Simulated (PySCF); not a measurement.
# CH6AsNSi2: core binding energies at several levels of theory, part 2 of 4

PySCF 2.14.0. Atoms count from 0.

## 4. Core-electron binding energies: PBE0, X2C

What the job is given:

```
{"job": {"kind": "xps", "xc": "PBE0"}, "charge": 0, "multiplicity": 1}
N     -1.707664     2.552138     0.302927
C     -1.667726     1.399710     0.174923
Si    -1.518214    -0.439281    -0.055583
As     0.384890    -0.759062    -1.414035
Si     1.854225     0.153045     0.219874
H     -1.418022    -1.032647     1.307638
H     -2.760849    -0.899781    -0.734896
H      0.560713    -2.183555    -0.891287
H      3.224975    -0.356084    -0.079095
H      1.468525    -0.225964     1.612866
H      1.815287     1.635589     0.072295
```

Method: delta-SCF UKS PBE0, pcX-2 on the ionised atom, pcseg-1 elsewhere, spin-free X2C.

What it wrote:

```text
ground state, core basis on atom 0 (N), 152 functions
  cycle   1  E = -2931.06037272  |g| = 3.72e-01
  cycle   2  E = -2930.93463187  |g| = 8.28e-01
  cycle   3  E = -2931.09786550  |g| = 8.51e-02
  cycle   4  E = -2931.09970165  |g| = 3.03e-02
  cycle   5  E = -2931.09998102  |g| = 4.18e-03
  cycle   6  E = -2931.09999218  |g| = 1.13e-03
  cycle   7  E = -2931.09998651  |g| = 2.47e-04
  E(ground) = -2931.10274283 Eh
hole in N 1s of atom 0
  cycle   1  E = -2915.52250920  |g| = 1.85e+00
  cycle   2  E = -2911.96345588  |g| = 2.66e+00
  cycle   3  E = -2915.72100756  |g| = 8.10e-01
  cycle   4  E = -2916.09450041  |g| = 5.61e-01
  cycle   5  E = -2916.20373259  |g| = 2.48e-01
  cycle   6  E = -2916.22656497  |g| = 3.83e-02
  cycle   7  E = -2916.22754812  |g| = 1.38e-02
  cycle   8  E = -2916.22771037  |g| = 5.20e-03
  cycle   9  E = -2916.22775035  |g| = 2.89e-03
  cycle  10  E = -2916.22776662  |g| = 1.36e-03
  cycle  11  E = -2916.22777213  |g| = 5.55e-04
  cycle  12  E = -2916.22777363  |g| = 1.61e-04
  E(ion) = -2916.23051211 Eh   <S^2> = 0.7895   hole on atom = 1.000   binding energy = 404.694 eV
ground state, core basis on atom 1 (C), 152 functions
  cycle   1  E = -2931.09164573  |g| = 6.94e-02
  cycle   2  E = -2931.08992018  |g| = 9.72e-02
  cycle   3  E = -2931.09167015  |g| = 3.75e-02
  cycle   4  E = -2931.09198091  |g| = 9.21e-04
  cycle   5  E = -2931.09198086  |g| = 1.69e-04
  E(ground) = -2931.09479810 Eh
hole in C 1s of atom 1
  cycle   1  E = -2919.83807077  |g| = 1.51e+00
  cycle   2  E = -2915.28963418  |g| = 2.58e+00
  cycle   3  E = -2919.69171621  |g| = 1.01e+00
  cycle   4  E = -2920.18650961  |g| = 6.80e-01
  cycle   5  E = -2920.36548434  |g| = 2.02e-01
  cycle   6  E = -2920.38291091  |g| = 5.06e-02
  cycle   7  E = -2920.38468592  |g| = 1.35e-02
  cycle   8  E = -2920.38491658  |g| = 5.91e-03
  cycle   9  E = -2920.38500974  |g| = 3.96e-03
  cycle  10  E = -2920.38507568  |g| = 1.99e-03
  cycle  11  E = -2920.38509387  |g| = 8.49e-04
  cycle  12  E = -2920.38509593  |g| = 2.77e-04
  E(ion) = -2920.38786494 Eh   <S^2> = 0.7996   hole on atom = 1.000   binding energy = 291.350 eV
ground state, core basis on atom 2 (Si), 163 functions
  cycle   1  E = -2931.15286040  |g| = 2.09e-01
  cycle   2  E = -2931.15290653  |g| = 2.92e-02
  cycle   3  E = -2931.15286443  |g| = 2.81e-02
  cycle   4  E = -2931.15298390  |g| = 1.44e-02
  cycle   5  E = -2931.15302874  |g| = 1.51e-03
  cycle   6  E = -2931.15302785  |g| = 1.27e-04
  E(ground) = -2931.15568905 Eh
hole in Si 1s of atom 2
  cycle   1  E = -2862.24561893  |g| = 4.39e+00
  cycle   2  E = -2862.26563702  |g| = 2.09e+00
  cycle   3  E = -2862.50632145  |g| = 1.21e+00
  cycle   4  E = -2863.15517703  |g| = 6.33e-01
  cycle   5  E = -2863.31297982  |g| = 2.13e-01
  cycle   6  E = -2863.33782813  |g| = 2.92e-02
  cycle   7  E = -2863.33843727  |g| = 7.69e-03
  cycle   8  E = -2863.33847952  |g| = 2.00e-03
  cycle   9  E = -2863.33848202  |g| = 3.84e-04
  E(ion) = -2863.34112641 Eh   <S^2> = 0.7520   hole on atom = 1.000   binding energy = 1845.328 eV
hole in Si 2p of atom 2
  cycle   1  E = -2926.85682087  |g| = 1.23e+00
  cycle   2  E = -2926.59478992  |g| = 1.19e+00
  cycle   3  E = -2927.00932505  |g| = 6.18e-01
  cycle   4  E = -2927.18062010  |g| = 1.99e-01
  cycle   5  E = -2927.19595978  |g| = 6.48e-02
  cycle   6  E = -2927.19868468  |g| = 8.61e-03
  cycle   7  E = -2927.19873240  |g| = 1.96e-03
  cycle   8  E = -2927.19873580  |g| = 6.68e-04
  cycle   9  E = -2927.19873706  |g| = 2.40e-04
  E(ion) = -2927.20136602 Eh   <S^2> = 0.7530   hole on atom = 1.002   binding energy = 107.603 eV
  2p3/2 = 107.362 eV   2p1/2 = 107.979 eV
ground state, core basis on atom 4 (Si), 163 functions
  cycle   1  E = -2931.15113306  |g| = 2.08e-01
  cycle   2  E = -2931.15118685  |g| = 2.32e-02
  cycle   3  E = -2931.15117163  |g| = 1.94e-02
  cycle   4  E = -2931.15121955  |g| = 1.10e-02
  cycle   5  E = -2931.15124594  |g| = 1.33e-03
  cycle   6  E = -2931.15124711  |g| = 1.08e-04
  E(ground) = -2931.15385758 Eh
hole in Si 1s of atom 4
  cycle   1  E = -2862.27117340  |g| = 4.38e+00
  cycle   2  E = -2862.59966326  |g| = 1.93e+00
  cycle   3  E = -2863.10534146  |g| = 6.20e-01
  cycle   4  E = -2863.31772980  |g| = 2.54e-01
  cycle   5  E = -2863.35985293  |g| = 1.01e-01
  cycle   6  E = -2863.36319876  |g| = 5.39e-02
  cycle   7  E = -2863.36452400  |g| = 8.05e-03
  cycle   8  E = -2863.36456749  |g| = 1.51e-03
  cycle   9  E = -2863.36456912  |g| = 3.16e-04
  E(ion) = -2863.36721531 Eh   <S^2> = 0.7522   hole on atom = 1.000   binding energy = 1844.568 eV
hole in Si 2p of atom 4
  cycle   1  E = -2926.88118358  |g| = 1.22e+00
  cycle   2  E = -2926.84327230  |g| = 9.86e-01
  cycle   3  E = -2927.19119892  |g| = 2.03e-01
  cycle   4  E = -2927.21922721  |g| = 8.26e-02
  cycle   5  E = -2927.22153531  |g| = 6.42e-02
  cycle   6  E = -2927.22341597  |g| = 8.76e-03
  cycle   7  E = -2927.22345934  |g| = 1.75e-03
  cycle   8  E = -2927.22346203  |g| = 6.53e-04
  cycle   9  E = -2927.22346315  |g| = 2.32e-04
  E(ion) = -2927.22607764 Eh   <S^2> = 0.7547   hole on atom = 1.002   binding energy = 106.880 eV
  2p3/2 = 106.645 eV   2p1/2 = 107.261 eV
```

Wall time 50 s (1 thread of Arm Neoverse V1, shared host); peak memory 0.71 GiB.

Binding energies by hole, beside the orbital energy of the ground state; the difference holds orbital relaxation and, for a density functional, its self-interaction error:

| hole | stands for | environment | ΔSCF (eV; 2p as the shell's mean) | −ε (eV) | ⟨S²⟩ |
| --- | --- | --- | --- | --- | --- |
| N1s on N0 | N0 | nitrile nitrogen | 404.69 | 392.0 | 0.789 |
| C1s on C1 | C1 | nitrile carbon | 291.35 | 279.2 | 0.800 |
| Si1s on Si2 | Si2 | silicon bonded to C, As, 2 H | 1845.33 | 1808.0 | 0.752 |
| Si2p on Si2 | Si2 | silicon bonded to C, As, 2 H | 107.57 | 100.9 | 0.753 |
| Si1s on Si4 | Si4 | silicon bonded to As, 3 H | 1844.57 | 1807.3 | 0.752 |
| Si2p on Si4 | Si4 | silicon bonded to As, 3 H | 106.85 | 100.2 | 0.755 |

With the spin-orbit splitting: Si2 2p3/2 107.36, 2p1/2 107.98 eV; Si4 2p3/2 106.64, 2p1/2 107.26 eV. The table gives each 2p level as the mean over the whole 2p shell (two parts 2p3/2, one part 2p1/2), which differs a little from the single hole in the log.

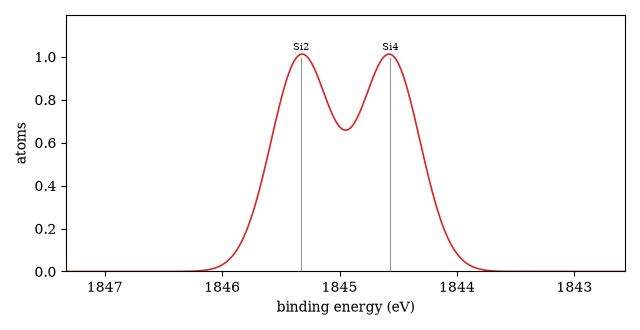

The Si1s photoelectron lines, weighted by the number of atoms. Lines are broadened to a width of 0.60 eV (Gaussian).

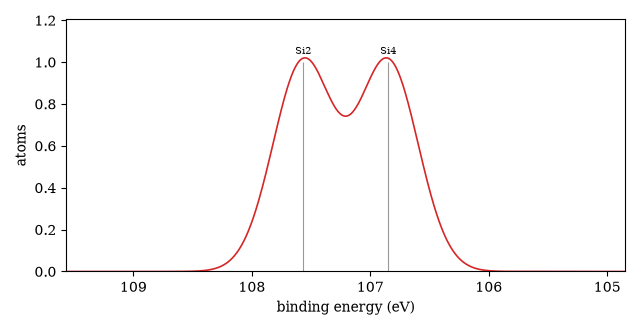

The Si2p photoelectron lines, weighted by the number of atoms. Lines are broadened to a width of 0.60 eV (Gaussian).

## 5. Core holes by ΔSCF: PBE, X2C

Same as in step 4 but for these lines:

```diff
@@ -1,2 +1,2 @@
-{"job": {"kind": "xps", "xc": "PBE0"}, "charge": 0, "multiplicity": 1}
+{"job": {"kind": "xps", "xc": "PBE"}, "charge": 0, "multiplicity": 1}
 N     -1.707664     2.552138     0.302927
```

Level: delta-SCF UKS PBE, pcX-2 on the ionised atom, pcseg-1 elsewhere, spin-free X2C.

What it wrote:

```text
ground state, core basis on atom 0 (N), 152 functions
  cycle   1  E = -2930.94847157  |g| = 3.86e-01
  cycle   2  E = -2930.71326400  |g| = 1.04e+00
  cycle   3  E = -2930.97728655  |g| = 2.33e-01
  cycle   4  E = -2930.98975601  |g| = 4.72e-02
  cycle   5  E = -2930.99049952  |g| = 1.36e-02
  cycle   6  E = -2930.99057146  |g| = 3.61e-03
  cycle   7  E = -2930.99057896  |g| = 1.08e-03
  cycle   8  E = -2930.99058307  |g| = 2.86e-04
  E(ground) = -2930.99424919 Eh
hole in N 1s of atom 0
  cycle   1  E = -2915.43010211  |g| = 1.86e+00
  cycle   2  E = -2910.83547389  |g| = 2.91e+00
  cycle   3  E = -2915.30661434  |g| = 1.03e+00
  cycle   4  E = -2915.78697370  |g| = 9.15e-01
  cycle   5  E = -2916.06628743  |g| = 3.92e-01
  cycle   6  E = -2916.13115096  |g| = 8.58e-02
  cycle   7  E = -2916.13575512  |g| = 3.21e-02
  cycle   8  E = -2916.13652668  |g| = 1.14e-02
  cycle   9  E = -2916.13663842  |g| = 2.52e-03
  cycle  10  E = -2916.13664190  |g| = 6.98e-04
  cycle  11  E = -2916.13664382  |g| = 5.05e-04
  cycle  12  E = -2916.13664456  |g| = 1.96e-04
  E(ion) = -2916.14029792 Eh   <S^2> = 0.7761   hole on atom = 1.000   binding energy = 404.197 eV
ground state, core basis on atom 1 (C), 152 functions
  cycle   1  E = -2930.98180232  |g| = 8.66e-02
  cycle   2  E = -2930.97526787  |g| = 1.79e-01
  cycle   3  E = -2930.98149165  |g| = 6.12e-02
  cycle   4  E = -2930.98232609  |g| = 5.87e-03
  cycle   5  E = -2930.98233809  |g| = 5.74e-04
  cycle   6  E = -2930.98233650  |g| = 2.91e-04
  E(ground) = -2930.98609258 Eh
hole in C 1s of atom 1
  cycle   1  E = -2919.74395222  |g| = 1.52e+00
  cycle   2  E = -2914.08565927  |g| = 2.83e+00
  cycle   3  E = -2915.64089499  |g| = 1.81e+00
  cycle   4  E = -2919.78847403  |g| = 1.09e+00
  cycle   5  E = -2917.60650801  |g| = 1.69e+00
  cycle   6  E = -2920.17729698  |g| = 3.61e-01
  cycle   7  E = -2920.27798322  |g| = 1.75e-01
  cycle   8  E = -2920.29047895  |g| = 7.74e-02
  cycle   9  E = -2920.29513377  |g| = 1.69e-02
  cycle  10  E = -2920.29536357  |g| = 8.16e-03
  cycle  11  E = -2920.29541525  |g| = 3.68e-03
  cycle  12  E = -2920.29542497  |g| = 1.54e-03
  cycle  13  E = -2920.29542821  |g| = 6.55e-04
  cycle  14  E = -2920.29542866  |g| = 2.00e-04
  E(ion) = -2920.29913281 Eh   <S^2> = 0.7762   hole on atom = 1.000   binding energy = 290.807 eV
ground state, core basis on atom 2 (Si), 163 functions
  cycle   1  E = -2931.04414154  |g| = 2.67e-01
  cycle   2  E = -2931.04408630  |g| = 4.64e-02
  cycle   3  E = -2931.04379000  |g| = 5.11e-02
  cycle   4  E = -2931.04417617  |g| = 3.06e-02
  cycle   5  E = -2931.04436764  |g| = 6.89e-03
  cycle   6  E = -2931.04438513  |g| = 6.08e-04
  cycle   7  E = -2931.04438736  |g| = 1.84e-04
  E(ground) = -2931.04795253 Eh
hole in Si 1s of atom 2
  cycle   1  E = -2862.17336284  |g| = 4.42e+00
  cycle   2  E = -2860.35951215  |g| = 3.00e+00
  cycle   3  E = -2860.27894687  |g| = 2.12e+00
  cycle   4  E = -2862.74725448  |g| = 1.04e+00
  cycle   5  E = -2862.99093147  |g| = 7.09e-01
  cycle   6  E = -2863.26272598  |g| = 1.20e-01
  cycle   7  E = -2863.27319391  |g| = 4.92e-02
  cycle   8  E = -2863.27499667  |g| = 1.56e-02
  cycle   9  E = -2863.27515325  |g| = 3.55e-03
  cycle  10  E = -2863.27516110  |g| = 1.44e-03
  cycle  11  E = -2863.27516298  |g| = 4.95e-04
  E(ion) = -2863.27870782 Eh   <S^2> = 0.7515   hole on atom = 1.000   binding energy = 1844.095 eV
hole in Si 2p of atom 2
  cycle   1  E = -2926.76032758  |g| = 1.24e+00
  cycle   2  E = -2925.41535609  |g| = 1.91e+00
  cycle   3  E = -2926.54073331  |g| = 1.05e+00
  cycle   4  E = -2927.01410165  |g| = 4.46e-01
  cycle   5  E = -2927.07752517  |g| = 1.96e-01
  cycle   6  E = -2927.10412574  |g| = 3.93e-02
  cycle   7  E = -2927.10506778  |g| = 1.21e-02
  cycle   8  E = -2927.10515455  |g| = 4.28e-03
  cycle   9  E = -2927.10516800  |g| = 8.28e-04
  cycle  10  E = -2927.10516799  |g| = 2.67e-04
  E(ion) = -2927.10869111 Eh   <S^2> = 0.7519   hole on atom = 1.002   binding energy = 107.193 eV
  2p3/2 = 106.947 eV   2p1/2 = 107.572 eV
ground state, core basis on atom 4 (Si), 163 functions
  cycle   1  E = -2931.04249576  |g| = 2.67e-01
  cycle   2  E = -2931.04246644  |g| = 4.22e-02
  cycle   3  E = -2931.04207399  |g| = 5.18e-02
  cycle   4  E = -2931.04242126  |g| = 3.58e-02
  cycle   5  E = -2931.04269839  |g| = 6.16e-03
  cycle   6  E = -2931.04271248  |g| = 7.07e-04
  cycle   7  E = -2931.04271231  |g| = 1.67e-04
  E(ground) = -2931.04620244 Eh
hole in Si 1s of atom 4
  cycle   1  E = -2862.19678633  |g| = 4.42e+00
  cycle   2  E = -2861.72456478  |g| = 2.46e+00
  cycle   3  E = -2862.39246469  |g| = 1.05e+00
  cycle   4  E = -2863.08369405  |g| = 5.56e-01
  cycle   5  E = -2863.20186547  |g| = 4.55e-01
  cycle   6  E = -2863.28261531  |g| = 1.77e-01
  cycle   7  E = -2863.29723193  |g| = 4.25e-02
  cycle   8  E = -2863.29859406  |g| = 9.64e-03
  cycle   9  E = -2863.29866287  |g| = 2.10e-03
  cycle  10  E = -2863.29866288  |g| = 7.77e-04
  cycle  11  E = -2863.29866353  |g| = 1.10e-04
  E(ion) = -2863.30220569 Eh   <S^2> = 0.7516   hole on atom = 1.000   binding energy = 1843.408 eV
hole in Si 2p of atom 4
  cycle   1  E = -2926.78246678  |g| = 1.23e+00
  cycle   2  E = -2926.28066031  |g| = 1.37e+00
  cycle   3  E = -2927.00831909  |g| = 3.75e-01
  cycle   4  E = -2927.10520677  |g| = 1.88e-01
  cycle   5  E = -2927.10852064  |g| = 1.99e-01
  cycle   6  E = -2927.12675149  |g| = 3.42e-02
  cycle   7  E = -2927.12744722  |g| = 7.07e-03
  cycle   8  E = -2927.12747968  |g| = 2.09e-03
  cycle   9  E = -2927.12748446  |g| = 5.92e-04
  cycle  10  E = -2927.12748471  |g| = 1.18e-04
  E(ion) = -2927.13098410 Eh   <S^2> = 0.7527   hole on atom = 1.002   binding energy = 106.539 eV
  2p3/2 = 106.295 eV   2p1/2 = 106.919 eV
```

Run time: 21 s. Hardware: 1 thread of Arm Neoverse V1, shared host; peak memory 0.55 GiB.

The holes in one table. −ε is the ground-state orbital energy:

| hole | stands for | environment | ΔSCF (eV; 2p as the shell's mean) | −ε (eV) | ⟨S²⟩ |
| --- | --- | --- | --- | --- | --- |
| N1s on N0 | N0 | nitrile nitrogen | 404.20 | 381.0 | 0.776 |
| C1s on C1 | C1 | nitrile carbon | 290.81 | 269.9 | 0.776 |
| Si1s on Si2 | Si2 | silicon bonded to C, As, 2 H | 1844.10 | 1784.8 | 0.752 |
| Si2p on Si2 | Si2 | silicon bonded to C, As, 2 H | 107.16 | 95.3 | 0.752 |
| Si1s on Si4 | Si4 | silicon bonded to As, 3 H | 1843.41 | 1784.1 | 0.752 |
| Si2p on Si4 | Si4 | silicon bonded to As, 3 H | 106.50 | 94.6 | 0.753 |

With the spin-orbit splitting: Si2 2p3/2 106.95, 2p1/2 107.57 eV; Si4 2p3/2 106.29, 2p1/2 106.92 eV. The table gives each 2p level as the mean over the whole 2p shell (two parts 2p3/2, one part 2p1/2), which differs a little from the single hole in the log.

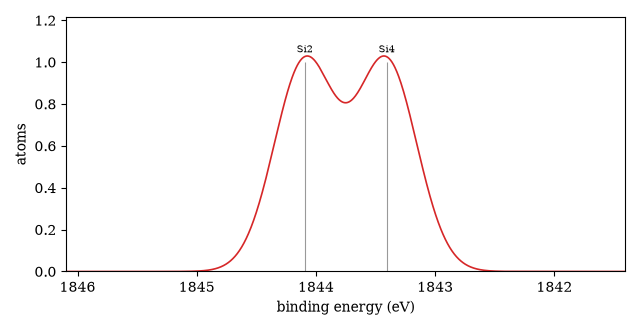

The Si1s photoelectron lines, weighted by the number of atoms. Lines are broadened to a width of 0.60 eV (Gaussian).

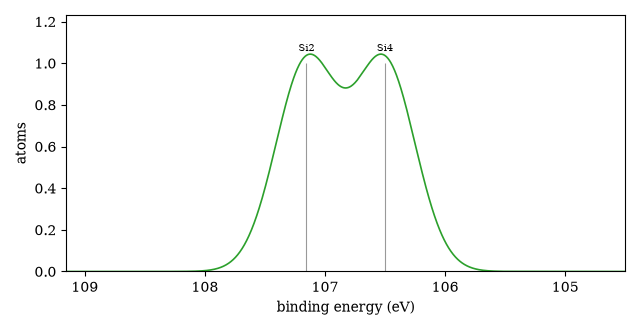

The Si2p photoelectron lines, weighted by the number of atoms. Lines are broadened to a width of 0.60 eV (Gaussian).

(Part 2 of 4 ends here.)
